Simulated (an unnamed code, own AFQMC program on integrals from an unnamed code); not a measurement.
# NaS+ (triplet): quantum Monte Carlo beside coupled cluster, cc-pVDZ, part 2 of 2

unnamed code, Gaussian basis, and an in-house AFQMC program on its integrals; all values are calculated; cc-pVDZ, frozen cores. Earlier steps stand in the parts before.

### Step 15. Phaseless AFQMC, CISD trial on UHF

It reads the integrals that the CCSD(T) run on this determinant wrote.

Launch:

```sh
> afqmc ham --method phaseless --trial cisd --walkers 90 --populations 1 --least-time 40 --time-step 0.005 --steps-per-block 50 --equilibration-blocks 28 --max-blocks 300 --target-error 0.00029 --factor-cut 1e-05 --start spin_pure --seed 5838 --release-times 0.24,0.51,0.99,1.62,2.4 --release-step 0.03 --release-every 4 --taylor-order 6
```

The log of the run:

```text
orbitals 26  electrons 4 2  factors 172 of 359
reference energy -559.18534002 Eh
CCSD correlation -0.10399390 Eh in 10 cycles, weight of the determinant in the CISD state 0.9454
energy of the start -559.289273 Eh
 block  time / (1/Eh)  mean weight  energy / Eh
     1     0.250  0.9996  -559.288824
     2     0.500  0.9994  -559.289171
     3     0.750  1.0000  -559.289528
     4     1.000  0.9995  -559.289682
     5     1.250  0.9998  -559.289781
     6     1.500  1.0002  -559.290358
     7     1.750  0.9997  -559.290173
     8     2.000  0.9998  -559.290158
     9     2.250  1.0003  -559.290156
    10     2.500  1.0009  -559.290263
    13     3.250  0.9998  -559.290299
    17     4.250  0.9993  -559.291560
    21     5.250  0.9998  -559.290465
    25     6.250  1.0004  -559.292188
    29     7.250  0.9992  -559.291065
    33     8.250  0.9996  -559.291677
    37     9.250  0.9996  -559.290281
    41    10.250  0.9985  -559.291554
    45    11.250  1.0002  -559.291515
    49    12.250  1.0008  -559.290891
    53    13.250  0.9997  -559.292591
    57    14.250  0.9999  -559.290735
    61    15.250  0.9988  -559.290272
    65    16.250  0.9993  -559.290954
    69    17.250  1.0006  -559.292262
    73    18.250  0.9997  -559.291514
    77    19.250  1.0008  -559.291239
    81    20.250  1.0002  -559.291885
    85    21.250  0.9994  -559.292669
    89    22.250  0.9996  -559.291028
    93    23.250  1.0001  -559.290363
    97    24.250  1.0003  -559.291985
   101    25.250  1.0000  -559.292367
   105    26.250  0.9997  -559.290117
   109    27.250  0.9992  -559.290550
   113    28.250  0.9999  -559.290956
   117    29.250  0.9999  -559.289767
   121    30.250  0.9994  -559.290819
   125    31.250  1.0009  -559.290097
   129    32.250  0.9992  -559.291524
   133    33.250  1.0009  -559.291368
   137    34.250  1.0011  -559.290841
   141    35.250  1.0005  -559.292283
   145    36.250  0.9995  -559.290535
   149    37.250  1.0015  -559.291164
   153    38.250  0.9997  -559.292043
   157    39.250  1.0012  -559.290189
   161    40.250  0.9995  -559.291631
   165    41.250  1.0010  -559.291002
   169    42.250  1.0003  -559.291399
   173    43.250  1.0002  -559.289832
   177    44.250  1.0016  -559.291081
   181    45.250  0.9973  -559.290933
   185    46.250  1.0000  -559.291460
blocks merged  error / Eh  count
     1  0.000062  160
     2  0.000078  80
     4  0.000090  40
     8  0.000078  20
    16  0.000096  10
released: time / (1/Eh)  energy / Eh  error  mean overlap
  0.24  -559.291194  0.000117  1.0043
  0.51  -559.291279  0.000095  0.9988
  0.99  -559.291061  0.000108  1.0097
  1.62  -559.291065  0.000084  1.0078
  2.40  -559.291051  0.000086  1.0234
energy -559.291188 +/- 0.000090 Eh
```

Energy -15219.0885 ± 0.0025 eV. Caveats: constraint bias not in the error.

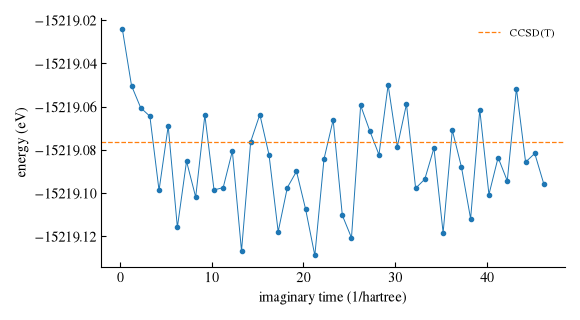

Block energies along the walk.

### Step 16. Phaseless AFQMC, single-determinant trial on UHF

It reads the integrals that the CCSD(T) run on this determinant wrote.

Launch:

```sh
> afqmc ham --method phaseless --trial hf --walkers 180 --populations 1 --least-time 40 --time-step 0.005 --steps-per-block 20 --equilibration-blocks 112 --max-blocks 600 --target-error 0.00087 --factor-cut 1e-05 --start spin_pure --seed 4616 --taylor-order 6
```

The log of the run:

```text
orbitals 26  electrons 4 2  factors 172 of 359
reference energy -559.18534002 Eh
CCSD correlation -0.10399390 Eh in 10 cycles, weight of the determinant in the CISD state 0.9454
energy of the start -559.185416 Eh
 block  time / (1/Eh)  mean weight  energy / Eh
     1     0.100  1.0004  -559.202821
     2     0.200  1.0000  -559.217751
     3     0.300  1.0005  -559.227138
     4     0.400  1.0005  -559.243020
     5     0.500  1.0009  -559.252477
     6     0.600  1.0007  -559.262133
     7     0.700  0.9998  -559.256952
     8     0.800  1.0004  -559.262208
     9     0.900  1.0002  -559.269130
    10     1.000  1.0004  -559.275196
    14     1.400  0.9999  -559.285463
    27     2.700  0.9999  -559.300658
    40     4.000  0.9993  -559.293504
    53     5.300  1.0000  -559.291955
    66     6.600  0.9996  -559.296606
    79     7.900  1.0002  -559.290263
    92     9.200  1.0019  -559.285664
   105    10.500  1.0001  -559.289850
   118    11.800  0.9995  -559.296562
   131    13.100  0.9996  -559.292362
   144    14.400  1.0001  -559.290686
   157    15.700  0.9996  -559.289416
   170    17.000  1.0003  -559.277966
   183    18.300  0.9998  -559.287360
   196    19.600  1.0004  -559.288760
   209    20.900  1.0004  -559.288443
   222    22.200  0.9995  -559.293018
   235    23.500  1.0008  -559.286801
   248    24.800  0.9987  -559.284775
   261    26.100  1.0006  -559.291582
   274    27.400  1.0003  -559.279153
   287    28.700  1.0002  -559.287696
   300    30.000  0.9993  -559.289625
   313    31.300  1.0005  -559.289239
   326    32.600  0.9996  -559.279367
   339    33.900  1.0003  -559.278681
   352    35.200  1.0004  -559.303547
   365    36.500  1.0007  -559.285776
   378    37.800  1.0003  -559.285542
   391    39.100  0.9998  -559.275904
   404    40.400  1.0010  -559.284756
   417    41.700  0.9990  -559.304452
   430    43.000  1.0001  -559.292084
   443    44.300  0.9994  -559.295021
   456    45.600  0.9998  -559.280868
   469    46.900  0.9997  -559.275034
   482    48.200  1.0008  -559.292143
   495    49.500  1.0012  -559.293895
   508    50.800  0.9998  -559.295400
   521    52.100  1.0007  -559.285485
blocks merged  error / Eh  count
     1  0.000379  410
     2  0.000505  205
     4  0.000651  102
     8  0.000806  51
    16  0.000727  25
    32  0.000685  12
energy -559.289497 +/- 0.000806 Eh
```

Energy -15219.0425 ± 0.0219 eV. Caveats: constraint bias not in the error.

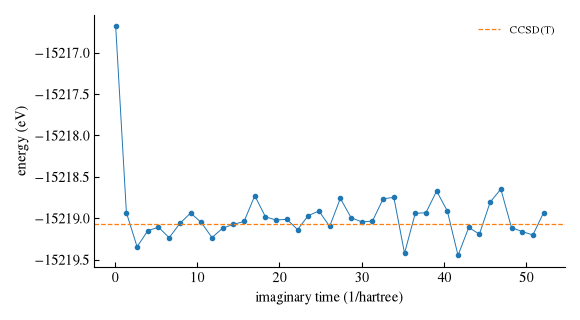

Block energies along the walk.

### Step 17. Free-projection AFQMC, CISD trial on UHF

It reads the integrals that the CCSD(T) run on this determinant wrote.

Launch:

```sh
> afqmc ham --method free --trial cisd --walkers 90 --time-step 0.03 --max-blocks 80 --target-error 0.00029 --factor-cut 1e-05 --seed 5667 --times 0,0.3,0.6,1.2,1.8,2.4,3.6,4.8,6 --taylor-order 8
```

The log of the run:

```text
orbitals 26  electrons 4 2  factors 172 of 359
reference energy -559.18534002 Eh
CCSD correlation -0.10399390 Eh in 10 cycles, weight of the determinant in the CISD state 0.9454
repeat  energy at the last time / Eh  error
    10  -559.291063  0.000131
    20  -559.291051  0.000129
    30  -559.291114  0.000116
time / (1/Eh)  energy / Eh  error  mean overlap
  0.00  -559.289393  0.000054  1.0587
  0.30  -559.290395  0.000063  1.0573
  0.60  -559.290830  0.000068  1.0563
  1.20  -559.291052  0.000071  1.0592
  1.80  -559.291128  0.000072  1.0554
  2.40  -559.291176  0.000094  1.0524
  3.60  -559.291205  0.000106  1.0695
  4.80  -559.291439  0.000128  1.0591
  6.00  -559.291124  0.000113  1.0767
energy -559.291124 +/- 0.000113 Eh
```

Energy -15219.0868 ± 0.0031 eV. Caveats: remainder of the start not in the error.

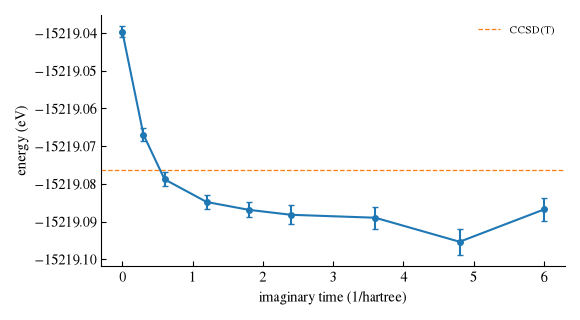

Energy against projection time, with error bars.

### Step 18. Phaseless AFQMC, first-order trial on UHF (settings varied)

It reads the integrals that the CCSD(T) run on this determinant wrote.

Launch:

```sh
> afqmc ham --method phaseless --trial mp1 --walkers 20 --populations 1 --least-time 40 --time-step 0.01 --steps-per-block 25 --equilibration-blocks 24 --max-blocks 160 --target-error 0.00058 --factor-cut 1e-05 --start determinant --seed 4664 --release-times 0.2,0.4 --release-step 0.02 --release-every 4 --taylor-order 6
```

The log of the run:

```text
orbitals 26  electrons 4 2  factors 172 of 359
reference energy -559.18534002 Eh
CCSD correlation -0.10399390 Eh in 10 cycles, weight of the determinant in the CISD state 0.9454
energy of the start -559.270270 Eh
 block  time / (1/Eh)  mean weight  energy / Eh
     1     0.250  1.0016  -559.277438
     2     0.500  1.0008  -559.280273
     3     0.750  0.9976  -559.283826
     4     1.000  1.0047  -559.284357
     5     1.250  1.0030  -559.286730
     6     1.500  1.0009  -559.294257
     7     1.750  1.0019  -559.288826
     8     2.000  0.9989  -559.285108
     9     2.250  1.0030  -559.285975
    10     2.500  1.0045  -559.286655
    13     3.250  0.9967  -559.296952
    17     4.250  1.0008  -559.288052
    21     5.250  0.9974  -559.288289
    25     6.250  1.0017  -559.285543
    29     7.250  0.9996  -559.292104
    33     8.250  1.0057  -559.288729
    37     9.250  1.0000  -559.287936
    41    10.250  1.0032  -559.290377
    45    11.250  1.0030  -559.287288
    49    12.250  1.0051  -559.296032
    53    13.250  1.0006  -559.291377
    57    14.250  0.9986  -559.287106
    61    15.250  0.9933  -559.287548
    65    16.250  1.0000  -559.290997
    69    17.250  1.0015  -559.291400
    73    18.250  0.9968  -559.289315
    77    19.250  0.9964  -559.288234
    81    20.250  0.9989  -559.287635
    85    21.250  1.0042  -559.281143
    89    22.250  1.0024  -559.287656
    93    23.250  0.9940  -559.284984
    97    24.250  0.9953  -559.285733
   101    25.250  1.0006  -559.285741
   105    26.250  0.9978  -559.292700
   109    27.250  0.9966  -559.291170
   113    28.250  1.0022  -559.296317
   117    29.250  0.9998  -559.288276
   121    30.250  1.0075  -559.288342
   125    31.250  0.9972  -559.295896
   129    32.250  0.9928  -559.301856
   133    33.250  0.9993  -559.295973
   137    34.250  0.9997  -559.291723
   141    35.250  1.0014  -559.287991
   145    36.250  1.0020  -559.290378
   149    37.250  1.0011  -559.287560
   153    38.250  0.9994  -559.288208
   157    39.250  1.0001  -559.286860
   161    40.250  0.9929  -559.290306
   165    41.250  0.9972  -559.285039
   169    42.250  0.9966  -559.285979
   173    43.250  1.0027  -559.287085
   177    44.250  0.9984  -559.288509
   181    45.250  0.9981  -559.290184
blocks merged  error / Eh  count
     1  0.000321  160
     2  0.000394  80
     4  0.000470  40
     8  0.000542  20
    16  0.000612  10
released: time / (1/Eh)  energy / Eh  error  mean overlap
  0.20  -559.289965  0.000568  1.0039
  0.40  -559.290466  0.000564  1.0076
energy -559.289770 +/- 0.000542 Eh
```

Energy -15219.0500 ± 0.0147 eV. Caveats: constraint bias not in the error.

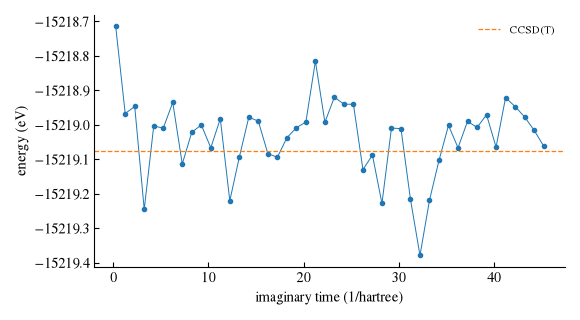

Block energies along the walk.

### Step 19. Phaseless AFQMC, CID trial on UHF (settings varied)

It reads the integrals that the CCSD(T) run on this determinant wrote.

Launch:

```sh
> afqmc ham --method phaseless --trial cid --walkers 10 --populations 1 --least-time 40 --time-step 0.02 --steps-per-block 25 --equilibration-blocks 20 --max-blocks 40 --target-error 0.00058 --factor-cut 1e-05 --start determinant --seed 5345 --taylor-order 8
```

The log of the run:

```text
orbitals 26  electrons 4 2  factors 172 of 359
reference energy -559.18534002 Eh
CCSD correlation -0.10399390 Eh in 10 cycles, weight of the determinant in the CISD state 0.9454
energy of the start -559.289329 Eh
 block  time / (1/Eh)  mean weight  energy / Eh
     1     0.500  0.9996  -559.288078
     2     1.000  0.9977  -559.289335
     3     1.500  1.0051  -559.291348
     4     2.000  0.9923  -559.290137
     5     2.500  1.0045  -559.290876
     6     3.000  0.9965  -559.290652
     7     3.500  0.9967  -559.290442
     8     4.000  1.0049  -559.290247
     9     4.500  1.0088  -559.293529
    10     5.000  1.0079  -559.292326
    11     5.500  1.0090  -559.293657
    12     6.000  1.0026  -559.290835
    13     6.500  1.0032  -559.292696
    14     7.000  0.9933  -559.292164
    15     7.500  0.9844  -559.290772
    16     8.000  1.0034  -559.291033
    17     8.500  1.0054  -559.288230
    18     9.000  1.0075  -559.291016
    19     9.500  1.0150  -559.288418
    20    10.000  1.0120  -559.288480
    21    10.500  0.9990  -559.288822
    22    11.000  1.0056  -559.290764
    23    11.500  0.9900  -559.288689
    24    12.000  1.0086  -559.288252
    25    12.500  1.0047  -559.288678
    26    13.000  1.0067  -559.288206
    27    13.500  0.9944  -559.289406
    28    14.000  1.0043  -559.289124
    29    14.500  0.9998  -559.291807
    30    15.000  1.0117  -559.290253
    31    15.500  1.0044  -559.288903
    32    16.000  1.0059  -559.289793
    33    16.500  1.0150  -559.290143
    34    17.000  0.9999  -559.290432
    35    17.500  1.0063  -559.290285
    36    18.000  1.0022  -559.288470
    37    18.500  1.0116  -559.291409
    38    19.000  0.9982  -559.290463
    39    19.500  1.0170  -559.292081
    40    20.000  0.9862  -559.289832
    41    20.500  1.0031  -559.290319
    42    21.000  1.0102  -559.289225
    43    21.500  1.0068  -559.289748
    44    22.000  0.9930  -559.291497
    45    22.500  1.0018  -559.294332
    46    23.000  0.9969  -559.289695
    47    23.500  1.0087  -559.291990
    48    24.000  0.9862  -559.294227
    49    24.500  0.9998  -559.289452
    50    25.000  1.0051  -559.290392
    51    25.500  1.0109  -559.290194
    52    26.000  1.0076  -559.289899
    53    26.500  1.0078  -559.292351
    54    27.000  1.0011  -559.292084
    55    27.500  1.0111  -559.291624
    56    28.000  1.0042  -559.289458
    57    28.500  1.0032  -559.292289
    58    29.000  0.9957  -559.293518
    59    29.500  0.9992  -559.291202
    60    30.000  1.0053  -559.293219
blocks merged  error / Eh  count
     1  0.000253  40
     2  0.000305  20
     4  0.000406  10
energy -559.290562 +/- 0.000305 Eh
```

Energy -15219.0715 ± 0.0083 eV. The run doesn't count as converged. Caveats: constraint bias not in the error; error not settled; halves of the run differ.

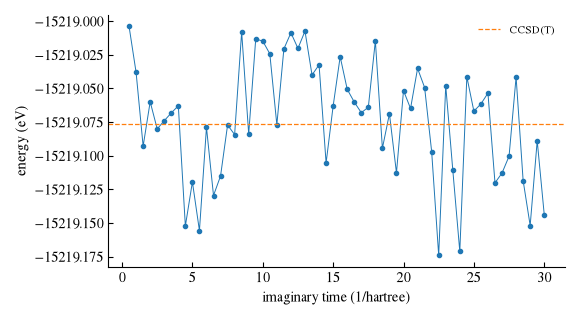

Block energies along the walk.

### Step 20. All levels side by side

The full CI on restricted orbitals is not used as the yardstick for these unrestricted rows.

On the UHF determinant, counted from CCSDT(Q) (a yardstick, not exact):

| level | energy (eV) | from CCSDT(Q) (kJ/mol) | statistical error (kJ/mol) |
| --- | --- | --- | --- |
| HF | -15216.2083 | +277.9 |  |
| MP2 | -15218.5193 | +54.9 |  |
| CCSD | -15219.0381 | +4.9 |  |
| CCSD(T) | -15219.0763 | +1.2 |  |
| CCSDT(Q) | -15219.0884 | 0.0 |  |
| Phaseless AFQMC, CISD trial, step 0.005, 90 walkers | -15219.0885 | 0.0 | 0.2 |
| Phaseless AFQMC, single-determinant trial, step 0.005, 180 walkers | -15219.0425 | +4.4 | 2.1 |
| Free-projection AFQMC, CISD trial, step 0.03, 90 walkers | -15219.0868 | +0.1 | 0.3 |
| Phaseless AFQMC, first-order trial, step 0.01, 20 walkers | -15219.0500 | +3.7 | 1.4 |

The functionals' totals stand on their own zeros and serve differences with other points: PBE -15236.092 eV; r2SCAN -15242.512 eV; PBE0 -15237.545 eV; B3LYP -15244.876 eV; wB97M-V -15243.139 eV; B2PLYP -15237.339 eV.

### Step 21. Summary of results

The summary covers parts 1 to 2.

| quantity | value |
| --- | --- |
| CCSD(T) on UHF from CCSDT(Q) | +1.2 kJ/mol |
| Phaseless AFQMC, CISD trial on UHF from CCSDT(Q) | 0.0 ± 0.2 kJ/mol |
| Phaseless AFQMC, single-determinant trial on UHF from CCSDT(Q) | +4.4 ± 2.1 kJ/mol |
| Free-projection AFQMC, CISD trial on UHF from CCSDT(Q) | +0.1 ± 0.3 kJ/mol |

In words: On UHF the phaseless walk with the CISD trial lies 0.0 kJ/mol from CCSDT(Q), within three error bars. Free projection has no constraint; at the last time it gives +0.1 ± 0.3 kJ/mol, and from a start that isn't spin pure other spins can mix in. Error bars are statistical and leave out the constraint, the time step and what remains of the start.
